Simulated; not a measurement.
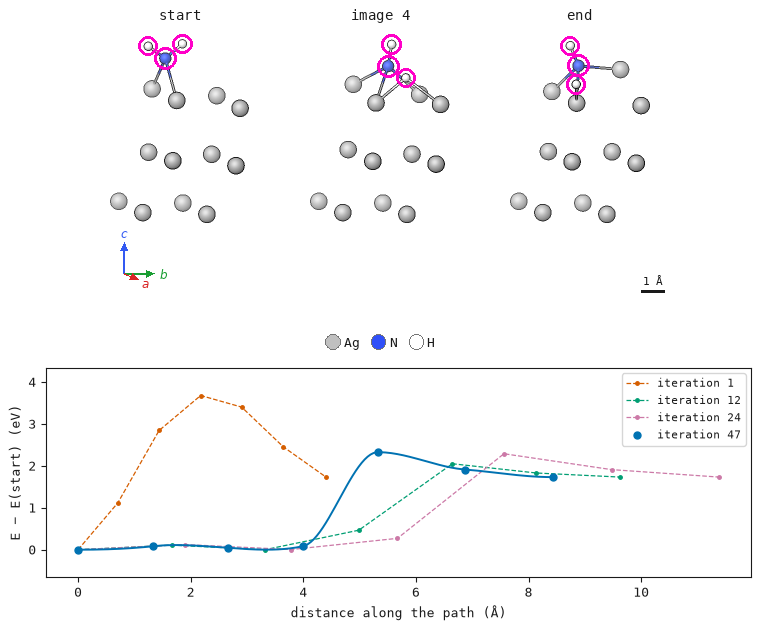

NEB run on NH2 on Ag(111) (15 atoms in the cell). Images are numbered from 0 (start) to 6 (end). The plot follows the band through its iterations. A ball-and-stick model of the simulation cell, with the vacuum cut short (origin moved), seen slightly off an axis. The atoms that move most are ringed. Bonds to atoms that aren't drawn are left out.

The calculation used DFT PBE, scalar-relativistic, plane waves, PAW. Set-up: plane-wave cutoff 420 eV; k-point mesh 3 × 3 × 1; Gaussian smearing 0.15 eV; 4 atoms held fixed; 5 movable images; climbing image; force threshold 0.03 eV/Å; iteration limit 63; starting path by image-dependent pair potential.

### Judge this run.

The run is converged, with reservations. The band converged in 47 iterations. The climbing image converged on the top of the path. A check of its curvatures didn't confirm a first-order saddle. The first iteration put the highest image at 3.68 eV. The highest point, image 4, lies 2.33 eV above the start and 0.59 eV above the end; the end is at +1.73 eV relative to the start.

Limits of the set-up: the cell has an odd number of electrons but was run without spin polarisation; the periodic images lie only 5.8 Å apart, so the values are limited by the cell's size.

Run time: the PBE path search behind this (15 atoms in its input) took 36 min on 4 threads of Intel Xeon Platinum 8488C (Sapphire Rapids), with a peak memory of 2.7 GiB. The command was `dft run input.yaml --threads 4 --pin off --max-ram 10240MiB --backend cpu --events-out ev --progress --plain --runs-dir out`. The host was shared, so the time is rough. The program was a development build.
